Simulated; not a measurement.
# CN on Hf(0001): the work function

The potential energy of an electron, averaged over planes parallel to the surface, for a clean slab of Hf(0001) and one with CN on its upper face (PBE). Zero is each slab's Fermi level.

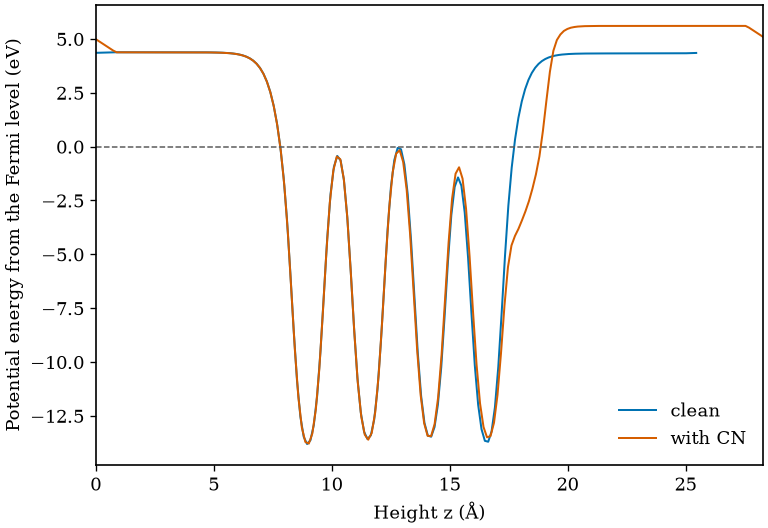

The layer holds 0.5 CN for each atom of the metal's top layer. CN raises the work function of the covered face from 4.33 to 5.60 eV; the bare lower face of the same slab stays at 4.38 eV. A rise means that the layer carries a dipole with its negative end outwards. The slopes at the cell's edges are the counter-step of the dipole correction.

Unless a measurement is named, the values are calculated.

Measured cost of the runs behind these results (PBE, cutoff 420 eV), all on 4 threads of Arm Neoverse V2, shared host:

| run | formula | atoms | k-mesh | wall time |
| --- | --- | --- | --- | --- |
| relaxation of atoms | Hf | 4 | 11×11×1 | 27 s |
| relaxation of atoms and DOS | Hf8CN | 20 | 6×6×1 | 34 min |
